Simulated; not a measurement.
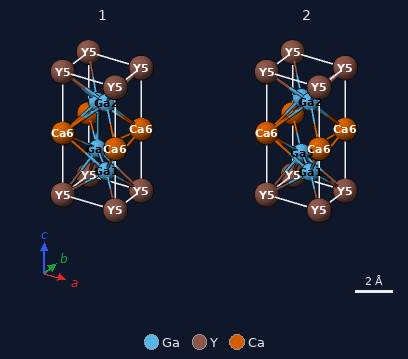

Two geometries of solid CaYGa4 (a generated structure, set up in P-6m2), drawn at one scale. One is the start of a relaxation, the other its converged end. The picture is a ball-and-stick view of the cell of the calculation, seen slightly off an axis.

Level of theory: DFT, PAW plane waves, r2SCAN. Set-up: plane-wave cutoff 500 eV; k-point mesh 6 × 6 × 4; occupations cold; smearing width 0.1127 eV; no spin polarisation; atoms relaxed in a fixed cell; at most 80 steps.

Which one is relaxed?

Answer. Structure 2 is the relaxed one. The start is a swapped structure. After 3 geometry steps the energy has fallen by 25.7 meV per atom. Largest force component: 0.82 eV/Å at the start, 0.0091 eV/Å at the end. The largest moves, 0.23 Å, are those of Ga atoms. Y and Ca stay in place. The cell stays as it was. Among the contacts that change: Ga–Ga 2.708 → 3.167 Å, Ga–Y 3.365 → 3.221 Å, Ca–Ga 2.899 → 3.013 Å, Ga–Ga 2.634 → 2.600 Å. The space group stays P-6m2 (No. 187). Cost: 91 s on 2 threads of AMD EPYC 7R43 64-Core Processor (Zen 3) (shared host), peak memory 0.78 GiB.
